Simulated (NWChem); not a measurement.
# Run report: CH5GeS, energy and gradient calculation

- system: CH5GeS, multiplicity 2
- method: HF/def2-SVPD, UHF (NWChem 7.3.0)

The geometry comes from this level: PBE0-D4/def2-TZVP.

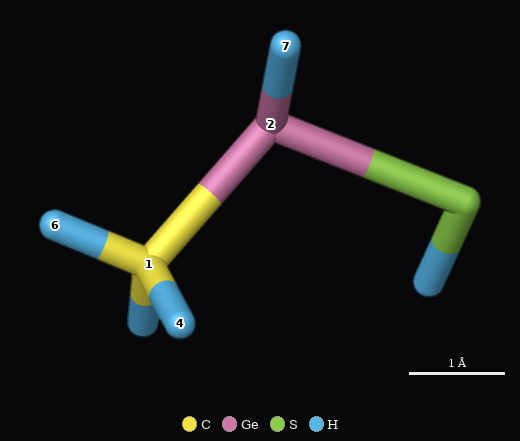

Figure 1. The structure (stick view, seen at a tilt; atoms are numbered from 1 in the order of the input). Sticks mark near contacts.

**Key numbers**

| quantity | value |
| --- | --- |
| outcome | converged |
| total energy | −2513.268459 hartree |
| basis functions | 125 |
| largest force | 0.506 eV/Å |
| ⟨S²⟩ | 0.756 |
| dipole moment | 2.11 D |
| hardware | 1 thread of Intel Xeon (Granite Rapids), 16 GiB of memory available, shared host |
| wall time | 56 s |
| peak memory | 0.099 GiB |

**Input**
```
start mol
title "CH5GeS gradient"
memory total 2200 mb

geometry noautosym nocenter noautoz
  C    -0.733300    0.635200   -0.565800
  Ge    0.934600   -0.393300   -0.399900
  S     1.033800   -1.391600    1.591200
  H    -0.786300    1.357800    0.251000
  H    -1.594800   -0.030400   -0.515000
  H    -0.745800    1.162700   -1.520400
  H     2.173100    0.541200   -0.392200
  H    -0.189100   -1.938700    1.495000
end

basis spherical bse
  * library def2-SVPD
end

scf
  doublet
  uhf
  thresh 1e-08
  maxiter 80
  noprint "final vectors analysis"
end

task scf gradient
```

Launched with:
```bash
nwchem mol.nw > mol.out
```

**What the program printed**
```
Northwest Computational Chemistry Package (NWChem) 7.3.0
             --------------------------------------------------------

           Job information
           ---------------

    nwchem branch   = 7.3.0
    use scalapack   = T
    input           = mol.nw
    prefix          = mol.
    data base       = ./mol.db
    status          = startup
    nproc           =        1

           Memory information
           ------------------

    heap     =     72089596 doubles =      550.0 Mbytes
    stack    =     72089601 doubles =      550.0 Mbytes
    global   =    144179200 doubles =     1100.0 Mbytes (distinct from heap & stack)
    total    =    288358397 doubles =     2200.0 Mbytes
    verify   = yes
    hardfail = no

           Directory information
           ---------------------

  0 permanent = .
  0 scratch   = .

                                NWChem Input Module
                                -------------------

                                  CH5GeS gradient
                                  ---------------

 Scaling coordinates for geometry "geometry" by  1.889725989
 (inverse scale =  0.529177249)

                             Geometry "geometry" -> ""
                             -------------------------

 Output coordinates in angstroms (scale by  1.889725989 to convert to a.u.)

  No.       Tag          Charge          X              Y              Z
 ---- ---------------- ---------- -------------- -------------- --------------
    1 C                    6.0000    -0.73330000     0.63520000    -0.56580000
    2 Ge                  32.0000     0.93460000    -0.39330000    -0.39990000
    3 S                   16.0000     1.03380000    -1.39160000     1.59120000
    4 H                    1.0000    -0.78630000     1.35780000     0.25100000
    5 H                    1.0000    -1.59480000    -0.03040000    -0.51500000
    6 H                    1.0000    -0.74580000     1.16270000    -1.52040000
    7 H                    1.0000     2.17310000     0.54120000    -0.39220000
    8 H                    1.0000    -0.18910000    -1.93870000     1.49500000

      Atomic Mass
      -----------

      C                 12.000000
      Ge                73.921900
      S                 31.972070
      H                  1.007825

 Effective nuclear repulsion energy (a.u.)     253.5363990699

            Nuclear Dipole moment (a.u.)
            ----------------------------
        X                 Y               Z
 ---------------- ---------------- ----------------
    77.2998084807   -56.5923800704    16.2251873379

            XYZ format geometry
            -------------------
     8
 geometry
 C                    -0.73330000     0.63520000    -0.56580000
 Ge                    0.93460000    -0.39330000    -0.39990000
 S                     1.03380000    -1.39160000     1.59120000
 H                    -0.78630000     1.35780000     0.25100000
 H                    -1.59480000    -0.03040000    -0.51500000
 H                    -0.74580000     1.16270000    -1.52040000
 H                     2.17310000     0.54120000    -0.39220000
 H                    -0.18910000    -1.93870000     1.49500000

 ==============================================================================
                                internuclear distances
 ------------------------------------------------------------------------------
       center one      |      center two      | atomic units |  angstroms
 ------------------------------------------------------------------------------
    2 Ge               |   1 C                |     3.71620  |     1.96653
    3 S                |   2 Ge               |     4.21325  |     2.22956
    4 H                |   1 C                |     2.06328  |     1.09184
    5 H                |   1 C                |     2.05953  |     1.08986
    6 H                |   1 C                |     2.06116  |     1.09072
    7 H                |   2 Ge               |     2.93196  |     1.55153
    8 H                |   3 S                |     2.53819  |     1.34315
 ------------------------------------------------------------------------------
                         number of included internuclear distances:          7
 ==============================================================================

 ==============================================================================
                                 internuclear angles
 ------------------------------------------------------------------------------
        center 1       |       center 2       |       center 3       |  degrees
 ------------------------------------------------------------------------------
    2 Ge               |   1 C                |   4 H                |   108.92
    2 Ge               |   1 C                |   5 H                |   110.31
    2 Ge               |   1 C                |   6 H                |   109.66
    4 H                |   1 C                |   5 H                |   109.33
    4 H                |   1 C                |   6 H                |   109.52
    5 H                |   1 C                |   6 H                |   109.09
    1 C                |   2 Ge               |   3 S                |   110.32
    1 C                |   2 Ge               |   7 H                |   111.25
    3 S                |   2 Ge               |   7 H                |   103.28
    2 Ge               |   3 S                |   8 H                |    94.47
 ------------------------------------------------------------------------------
                            number of included internuclear angles:         10
 ==============================================================================

 Summary of "ao basis" -> "" (spherical)
 ------------------------------------------------------------------------------
       Tag                 Description            Shells   Functions and Types
 ---------------- ------------------------------  ------  ---------------------
 *                         def2-SVPD                  on all atoms

                      Basis "ao basis" -> "ao basis" (spherical)
                      -----
  [basis functions not shown]

 Summary of "ao basis" -> "ao basis" (spherical)
 ------------------------------------------------------------------------------
       Tag                 Description            Shells   Functions and Types
 ---------------- ------------------------------  ------  ---------------------
 C                         def2-SVPD                 8       20   4s2p2d
 Ge                        def2-SVPD                14       38   6s4p4d
 S                         def2-SVPD                11       27   5s4p2d
 H                         def2-SVPD                 4        8   2s2p

                                 NWChem SCF Module
                                 -----------------

                                  CH5GeS gradient

  ao basis        = "ao basis"
  functions       =   125
  atoms           =     8
  alpha electrons =    30
  beta  electrons =    29
  charge          =   0.00
  wavefunction    = UHF
  input vectors   = atomic
  output vectors  = ./mol.movecs
  use symmetry    = F
  symmetry adapt  = F

 Summary of "ao basis" -> "ao basis" (spherical)
 ------------------------------------------------------------------------------
       Tag                 Description            Shells   Functions and Types
 ---------------- ------------------------------  ------  ---------------------
 C                         def2-SVPD                 8       20   4s2p2d
 Ge                        def2-SVPD                14       38   6s4p4d
 S                         def2-SVPD                11       27   5s4p2d
 H                         def2-SVPD                 4        8   2s2p

 Forming initial guess at       0.1s

      Superposition of Atomic Density Guess
      -------------------------------------

 Sum of atomic energies:       -2512.51679026

      Non-variational initial energy
      ------------------------------

 Total energy =   -2513.667223
 1-e energy   =   -4001.930984
 2-e energy   =    1234.727363
 HOMO         =      -0.132949
 LUMO         =       0.050377

 Starting SCF solution at       0.7s

 ----------------------------------------------
         Quadratically convergent UHF

 Convergence threshold     :          1.000E-08
 Maximum no. of iterations :           80
 Integral*density screening:          1.000E-10
 ----------------------------------------------

              iter       energy          gnorm     gmax       time
             ----- ------------------- --------- --------- --------
                 1    -2513.2186339153  4.50D-01  6.31D-02      2.5
                 2    -2513.2683013681  2.29D-02  3.67D-03      8.8
                 3    -2513.2684587310  2.51D-04  2.98D-05     18.0
                 4    -2513.2684587705  3.82D-08  4.88D-09     35.9
                 5    -2513.2684587705  7.14D-10  7.42D-11     44.7

       Final UHF  results
       ------------------

         Total SCF energy =  -2513.268458770548
      One electron energy =  -4004.078107764875
      Two electron energy =   1237.273249924401
 Nuclear repulsion energy =    253.536399069926

                       Sz =      0.5000
                 Sz(Sz+1) =      0.7500
                      S^2 =      0.7559

        Time for solution =     44.0s

          Final alpha eigenvalues
          -----------------------

              1
    1 -405.2164
    2  -91.9242
    3  -52.1417
    4  -46.2443
    5  -46.2423
    6  -46.2415
    7  -11.2405
    8   -8.9566
    9   -7.1996
   10   -6.6448
   11   -6.6437
   12   -6.6416
   13   -5.1803
   14   -5.1754
   15   -5.1729
   16   -1.6510
   17   -1.6496
   18   -1.6474
   19   -1.6459
   20   -1.6446
   21   -0.9730
   22   -0.9401
   23   -0.6875
   24   -0.5792
   25   -0.5767
   26   -0.5379
   27   -0.4639
   28   -0.4419
   29   -0.3964
   30   -0.3116
   31    0.0800
   32    0.0861
   33    0.1024
   34    0.1126
   35    0.1175
   36    0.1330
   37    0.1477
   38    0.1613
   39    0.1763
   40    0.1842

          Final beta eigenvalues
          ----------------------

              1
    1 -405.2140
    2  -91.9232
    3  -52.1404
    4  -46.2421
    5  -46.2412
    6  -46.2406
    7  -11.2380
    8   -8.9554
    9   -7.1942
   10   -6.6433
   11   -6.6422
   12   -6.6391
   13   -5.1748
   14   -5.1725
   15   -5.1682
   16   -1.6494
   17   -1.6466
   18   -1.6454
   19   -1.6435
   20   -1.6422
   21   -0.9625
   22   -0.9322
   23   -0.6486
   24   -0.5744
   25   -0.5692
   26   -0.5314
   27   -0.4491
   28   -0.4204
   29   -0.3749
   30    0.0317
   31    0.0884
   32    0.0936
   33    0.1061
   34    0.1147
   35    0.1253
   36    0.1363
   37    0.1605
   38    0.1698
   39    0.1860
   40    0.1910

 center of mass
 --------------
 x =   1.41712339 y =  -0.99675450 z =   0.21268769

 moments of inertia (a.u.)
 ------------------
         540.728276800460         108.839701094486         -72.122007767921
         108.839701094486         516.823994593153         216.912904304032
         -72.122007767921         216.912904304032         342.449608650641

  Mulliken analysis of the total density
  --------------------------------------

    Atom       Charge   Shell Charges
 -----------   ------   -------------------------------------------------------
    1 C    6     6.36   1.99  0.86  0.10  0.01  2.02  1.32  0.03  0.04
    2 Ge  32    31.23   2.00  2.00  2.00  1.08 -0.04  0.03  6.00  5.98  1.19  0.79  8.15  1.80  0.22  0.04
    3 S   16    16.69   2.00  1.99  1.18  0.69  0.04  5.94  1.73  2.82  0.19  0.05  0.05
    4 H    1     0.93   0.74  0.09  0.03  0.08
    5 H    1     0.94   0.75  0.10  0.03  0.07
    6 H    1     0.94   0.74  0.10  0.03  0.06
    7 H    1     1.15   0.71  0.40  0.01  0.02
    8 H    1     0.77   0.70  0.02  0.03  0.01

  Mulliken analysis of the alpha density
  --------------------------------------

    Atom       Charge   Shell Charges
 -----------   ------   -------------------------------------------------------
    1 C    6     3.21   0.99  0.43  0.05  0.01  1.03  0.66  0.01  0.02
    2 Ge  32    16.04   1.00  1.00  1.00  0.60  0.03 -0.00  3.00  2.99  0.74  0.57  4.07  0.90  0.12  0.03
    3 S   16     8.38   1.00  1.00  0.59  0.35  0.02  2.97  0.89  1.43  0.09  0.03  0.02
    4 H    1     0.47   0.38  0.04  0.01  0.03
    5 H    1     0.47   0.37  0.05  0.01  0.03
    6 H    1     0.46   0.37  0.05  0.01  0.03
    7 H    1     0.59   0.37  0.20  0.01  0.01
    8 H    1     0.38   0.35  0.01  0.02  0.00

   Mulliken analysis of the beta density
   -------------------------------------

    Atom       Charge   Shell Charges
 -----------   ------   -------------------------------------------------------
    1 C    6     3.14   0.99  0.42  0.05 -0.00  0.99  0.65  0.01  0.02
    2 Ge  32    15.18   1.00  1.00  1.00  0.48 -0.08  0.03  3.00  2.99  0.45  0.22  4.08  0.90  0.11  0.01
    3 S   16     8.31   1.00  1.00  0.59  0.35  0.02  2.97  0.84  1.40  0.10  0.03  0.02
    4 H    1     0.46   0.36  0.04  0.01  0.04
    5 H    1     0.48   0.37  0.05  0.01  0.03
    6 H    1     0.47   0.37  0.06  0.01  0.03
    7 H    1     0.56   0.34  0.20  0.01  0.01
    8 H    1     0.39   0.35  0.01  0.02  0.01

   Mulliken analysis of the spin density
   -------------------------------------

    Atom       Charge   Shell Charges
 -----------   ------   -------------------------------------------------------
    1 C    6     0.07   0.00  0.01 -0.00  0.01  0.04  0.01  0.00 -0.01
    2 Ge  32     0.86   0.00  0.00  0.00  0.12  0.11 -0.03  0.00  0.00  0.29  0.35 -0.01  0.01  0.01  0.02
    3 S   16     0.07   0.00  0.00  0.00  0.00  0.00  0.00  0.04  0.03 -0.01  0.00 -0.00
    4 H    1     0.00   0.01  0.00  0.00 -0.01
    5 H    1    -0.01  -0.00 -0.01  0.00  0.00
    6 H    1    -0.01  -0.00 -0.01  0.00  0.00
    7 H    1     0.03   0.02  0.00  0.00 -0.00
    8 H    1    -0.01  -0.00 -0.00  0.00 -0.00

       Multipole analysis of the density wrt the origin
       ------------------------------------------------

     L   x y z        total         alpha         beta         nuclear
     -   - - -        -----         -----         ----         -------
     0   0 0 0     -0.000000    -30.000000    -29.000000     59.000000

     1   1 0 0     -0.576811    -39.823048    -38.053572     77.299808
     1   0 1 0      0.275046     29.170420     27.697006    -56.592380
     1   0 0 1     -0.530586     -7.733713     -9.022060     16.225187

     2   2 0 0    -30.317013   -119.128751   -113.858719    202.670457
     2   1 1 0      2.267896     70.363477     67.315749   -135.411330
     2   1 0 1     -1.580164    -30.734024    -33.240201     62.394061
     2   0 2 0    -30.371028    -99.196957    -94.026999    162.852928
     2   0 1 1      0.225466     65.125375     67.494938   -132.394848
     2   0 0 2    -31.307479   -112.644541   -106.420876    187.757938

                              NWChem Gradients Module
                              -----------------------

                                  CH5GeS gradient

  wavefunction    =   UHF

                         UHF ENERGY GRADIENTS

    atom               coordinates                        gradient
                 x          y          z           x          y          z
   1 C      -1.385736   1.200354  -1.069207   -0.001346   0.000867   0.000109
   2 Ge      1.766138  -0.743229  -0.755701   -0.005362  -0.006977   0.004413
   3 S       1.953599  -2.629743   3.006932    0.005006   0.005106  -0.004255
   4 H      -1.485892   2.565870   0.474321    0.000978   0.000052   0.001000
   5 H      -3.013735  -0.057448  -0.973209    0.000634  -0.001102   0.000138
   6 H      -1.409358   2.197184  -2.873139    0.001077  -0.000367  -0.000446
   7 H       4.106564   1.022720  -0.741151    0.002564   0.002316   0.001559
   8 H      -0.357347  -3.663612   2.825140   -0.003552   0.000106  -0.002517

                 ----------------------------------------
                 |  Time  |  1-e(secs)   |  2-e(secs)   |
                 ----------------------------------------
                 |  CPU   |       0.01   |      10.53   |
                 ----------------------------------------
                 |  WALL  |       0.01   |      10.53   |
                 ----------------------------------------

 Task  times  cpu:       55.3s     wall:       55.3s
 Total times  cpu:       55.3s     wall:       55.3s
```

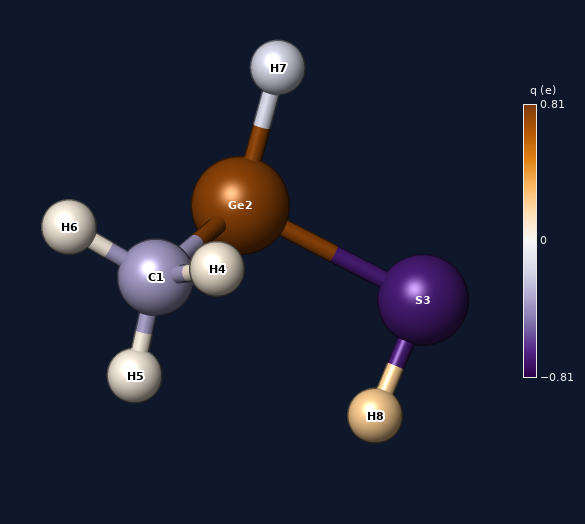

Figure 2. Mulliken charges, as the colour of each atom (ball-and-stick view, seen at a tilt; atoms are numbered from 1 in the order of the input). By element: C −0.36, Ge +0.77, S −0.69 and H −0.15 to +0.23 e.
